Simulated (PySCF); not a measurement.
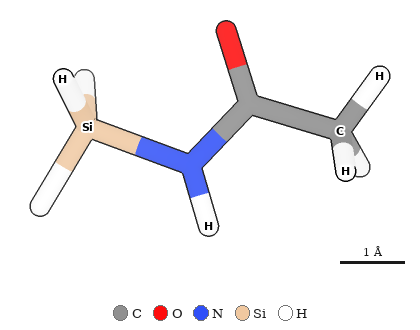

**Figure 1.** The structure (stick view, seen on its broad side). Bond lengths as drawn: C–C 1.51 Å, C–H 1.09 Å, C–N 1.35 Å, C–O 1.22 Å, H–N 1.01 Å, H–Si 1.46 to 1.47 Å and N–Si 1.76 Å.

# C2H7NOSi: excited-state calculation

The run: excited-state calculation of C2H7NOSi, SMILES CC(=O)N[SiH3]. Method and program: TDA PBE0/6-311+G(2d,p), vertical, IEF-PCM chloroform (non-equilibrium linear response), core orbitals frozen in the response (PySCF 2.14.0).

The geometry comes from this level: GFN2-xTB. It belongs to a series of runs on one base structure; here: solvent chloroform; PBE0/6-311+G(2d,p); 1 states, TDA.

### Input file
```
{"job": {"kind": "uv", "xc": "PBE0", "basis": "6-311+G(2d,p)", "solvent": "chloroform", "nstates": 1, "ntriplets": 0, "tda": true}, "charge": 0, "multiplicity": 1}
C      1.966906     0.275403     0.274104
C      0.467911     0.336985     0.428345
O     -0.107026     1.023297     1.251120
N     -0.270667    -0.416506    -0.409946
Si    -2.004392    -0.253604    -0.165782
H      2.247229     0.632353    -0.715680
H      2.439168     0.898392     1.028290
H      2.310585    -0.751584     0.382904
H      0.187553    -0.989219    -1.099388
H     -2.336059    -0.726165     1.171050
H     -2.516667    -1.158373    -1.200526
H     -2.383343     1.128337    -0.426387
```

The first line tells a small driver script what to run in PySCF; the rest is the geometry in Å.

Run on 1 CPU thread, shared host.

Run as:
```bash
OMP_NUM_THREADS=1 python <driver script> task.json out
```

### Log
```
coarse grid: 10288 points
cycle   1  E = -499.5224726108  dE =  5.923e-01  |g| = 8.086e-01  |ddm| = 2.781e+00
cycle   2  E = -499.1953592143  dE =  3.271e-01  |g| = 1.527e+00  |ddm| = 2.071e+00
cycle   3  E = -499.6386075361  dE = -4.432e-01  |g| = 1.936e-01  |ddm| = 1.602e+00
cycle   4  E = -499.6453597740  dE = -6.752e-03  |g| = 7.071e-02  |ddm| = 1.730e-01
cycle   5  E = -499.6462785405  dE = -9.188e-04  |g| = 1.856e-02  |ddm| = 5.341e-02
cycle   6  E = -499.6463515876  dE = -7.305e-05  |g| = 3.687e-03  |ddm| = 1.401e-02
cycle   7  E = -499.6463544832  dE = -2.896e-06  |g| = 5.057e-04  |ddm| = 3.166e-03
final grid: 94152 points
cycle   8  E = -499.6471676956  dE = -2.707e-05  |g| = 1.104e-02  |ddm| = 4.042e-02
cycle   9  E = -499.6471132166  dE =  5.448e-05  |g| = 2.033e-02  |ddm| = 1.956e-02
cycle  10  E = -499.6471895189  dE = -7.630e-05  |g| = 1.622e-03  |ddm| = 1.435e-02
cycle  11  E = -499.6471900550  dE = -5.360e-07  |g| = 2.020e-04  |ddm| = 1.303e-03
cycle  12  E = -499.6471900650  dE = -1.003e-08  |g| = 2.848e-05  |ddm| = 1.944e-04
cycle  13  E = -499.6471900652  dE = -1.861e-10  |g| = 9.365e-06  |ddm| = 3.869e-05
```

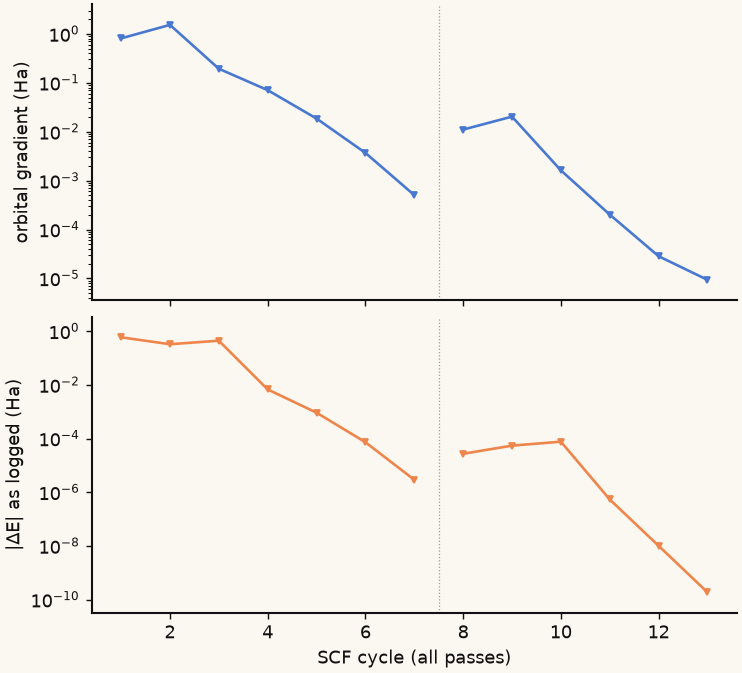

**Figure 2.** Convergence of the self-consistent field: orbital gradient and size of the energy change against the SCF cycle. The dotted line marks the change from a coarse to the final integration grid. The first 7 cycles use a coarse grid, the final grid takes over at cycle 8, and the field converges after 13 cycles in all.

```
converged SCF energy = -499.6471900652

Static polarisability (au): isotropic 72.461, principal 59.530 74.424 83.430

Singlet excitations
state   eV       nm        f      main configurations
  1   5.9355    208.9   0.00075   H->L+1 0.96
```

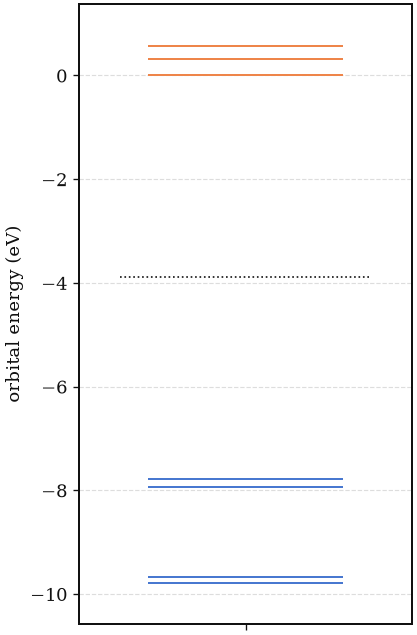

**Figure 3.** Orbital energies near the frontier; the dotted line parts filled from empty levels, and levels within 0.02 eV of each other stand side by side. Highest filled −7.78 eV, lowest empty 0.02 eV, 7.80 eV apart.

### Summary

```json
{"quantity": "outcome", "value": "converged"}
{"quantity": "total energy", "value": "−499.647190 hartree"}
{"quantity": "HOMO", "value": "−7.78 eV"}
{"quantity": "LUMO", "value": "0.02 eV"}
{"quantity": "dipole moment", "value": "4.32 D"}
{"quantity": "mean polarisability", "value": "72.46 a.u."}
{"quantity": "lowest excitation", "value": "5.94 eV"}
{"quantity": "wall time", "value": "11 s"}
{"quantity": "peak memory", "value": "0.81 GiB"}
```

### Notes

Settings chosen away from the usual ones: solvent chloroform; PBE0/6-311+G(2d,p); 1 states, TDA.

Hardware used: one thread of Arm Neoverse V1. The machine was shared with other jobs.
